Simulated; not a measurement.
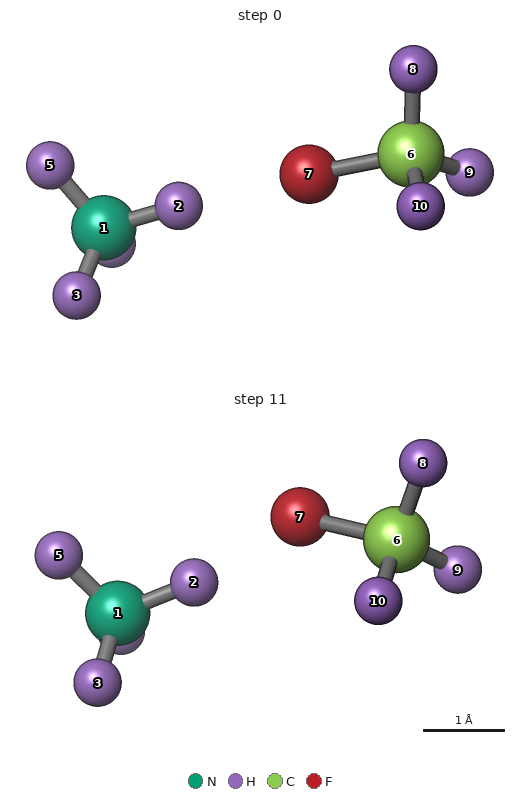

The structure of CH7FN (charge +1) (coarse preliminary run) before (top) and after (bottom) a relaxation, at one scale.

The picture is a ball-and-stick view, seen at a tilt.

The calculation used an electronic-structure code, RKS PBE-D4/def2-SVP. (force threshold 0.03 eV/Å; at most 250 steps)

> Summarise the run.

Over 9 accepted moves (11 points after the start) the energy falls by 2.93 kcal/mol. The largest force component goes from 1.4 to 0.015 eV/Å. The line search rejected the trial steps at points 5, 8 of the run, counted from 0. The forces were under the threshold at step 9 (counted from 0), but the run went on from there. The F atom moves most after the best rigid fit: 0.59 Å. Largest moves by element: F 0.59 Å, H 0.57 Å, C 0.20 Å, N 0.20 Å. Near-neighbour distances that change, for instance: C–F 1.391 → 1.427 Å, H–N 1.041 → 1.071 Å, C–H 1.087 → 1.107 Å, H–N 1.027 → 1.035 Å. The run took 6.5 s on 4 threads of Arm Neoverse V2 (shared host).
